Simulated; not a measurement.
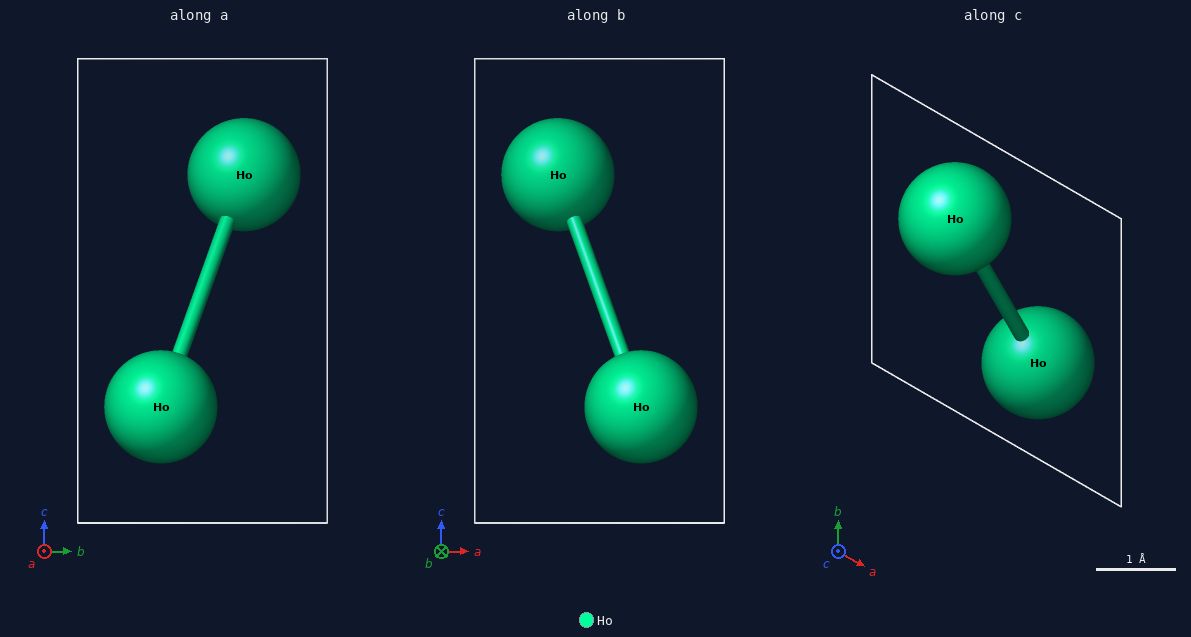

Ball-and-stick representation of a periodic structure, projected along the a axis, along the b axis and along the c axis. The parallelepiped is the conventional unit cell.

Cell constants: a = 3.656 Å, b = 3.656 Å, c = 5.893 Å, α = 90.00°, β = 90.00°, γ = 120.00°.

Sticks join Ho–Ho up to 4.06 Å (cut-off distances).

How many atoms count towards one cell?

Answer. 2 (holmium), counting shared atoms by their share.

Give the space group.

Answer. P6_3/mmc (No. 194), with Ho on 2d.

Is the bonded network molecular, chain-like, layered or three-dimensional?

Answer. The bonds build a three-dimensional framework.

Its origin is the standard structure of this element. The geometry comes from a coarse first relaxation with DFT PBE, scalar-relativistic, plane waves, PAW.

Time and hardware: a run of the PBE cell relaxation behind this (2 atoms in its input) needed 36 s of wall time on 2 threads (processor not recorded). The program was a development build.
